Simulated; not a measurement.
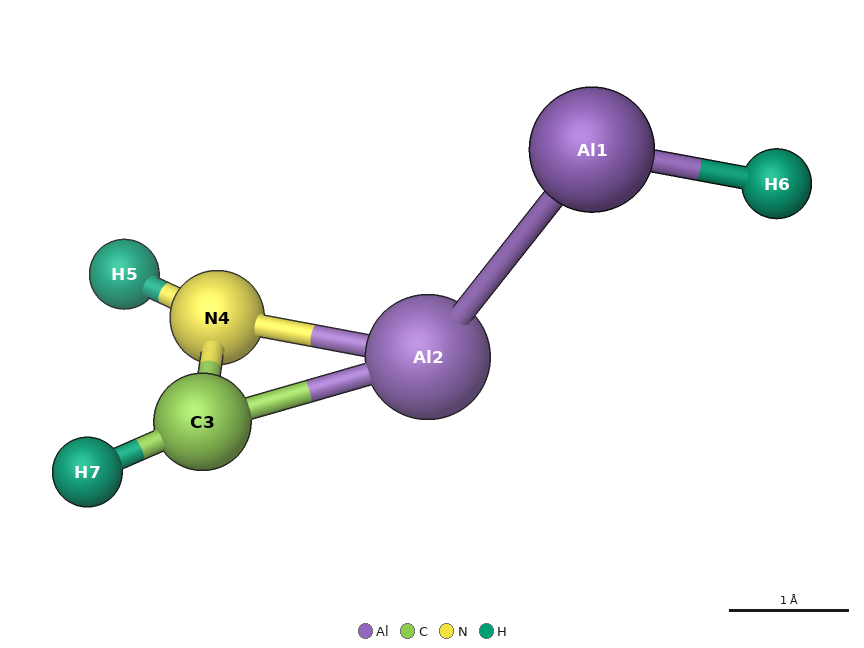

Computed geometry: PBE0-D4/def2-TZVP optimisation. No frequency run is at hand to confirm it as a minimum.

What are the angles Al2–Al1–H6, Al1–Al2–C3, Al1–Al2–N4, C3–Al2–N4, Al2–C3–N4, Al2–C3–H7, N4–C3–H7, Al2–N4–C3, Al2–N4–H5, C3–N4–H5?

| angle | degrees |
| --- | --- |
| Al2–Al1–H6 | 104.4 |
| Al1–Al2–C3 | 129.1 |
| Al1–Al2–N4 | 124.7 |
| C3–Al2–N4 | 37.9 |
| Al2–C3–N4 | 69.8 |
| Al2–C3–H7 | 168.4 |
| N4–C3–H7 | 121.8 |
| Al2–N4–C3 | 72.3 |
| Al2–N4–H5 | 164.2 |
| C3–N4–H5 | 123.4 |

The PBE0-D4/def2-TZVP run behind this (7 atoms in its input) took 33 s (wall time) on 2 threads of Arm Neoverse V1. The host was shared, so the time is rough. The program was a development build.
